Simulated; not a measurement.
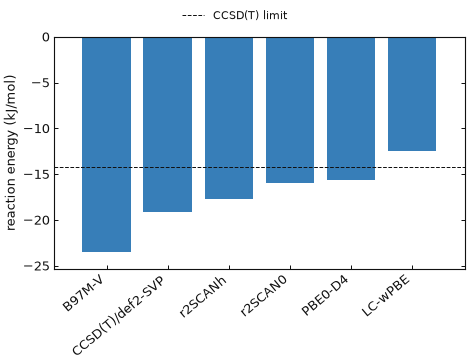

Electronic reaction energy of CH₆GaN ([CH3][GaH][NH2]) + CH₄O (CO) → C₂H₇GaO (C[O][GaH][CH3]) + NH₃ (N) (SMILES in brackets) at several levels (functionals in def2-TZVPP unless a basis is named), isolated molecules at PBE0-D4 triple-zeta geometries, minima by their frequencies, no zero-point or thermal terms. The line is frozen-core CCSD(T) at the basis limit (MP2 extrapolated from triple and quadruple zeta, plus CCSD(T) less MP2 in a smaller set). No dispersion term is added to r2SCANh, r2SCAN0 and LC-wPBE. The distance of CCSD(T)/def2-SVP to the limit includes basis error.

Which level comes closest to the line (CCSD(T) limit), and which misses most?

Closest PBE0-D4 (−15.7 kJ/mol), against −14.2 kJ/mol; farthest B97M-V (−23.5 kJ/mol).

What range do the values span, the line included?

From −23.5 kJ/mol (B97M-V) to −12.5 kJ/mol (LC-wPBE).

Known limits of this run: no scalar relativity up to krypton; outer-core shells are correlated without core-valence functions, which makes the correlated values less sure; one conformer of each flexible molecule.
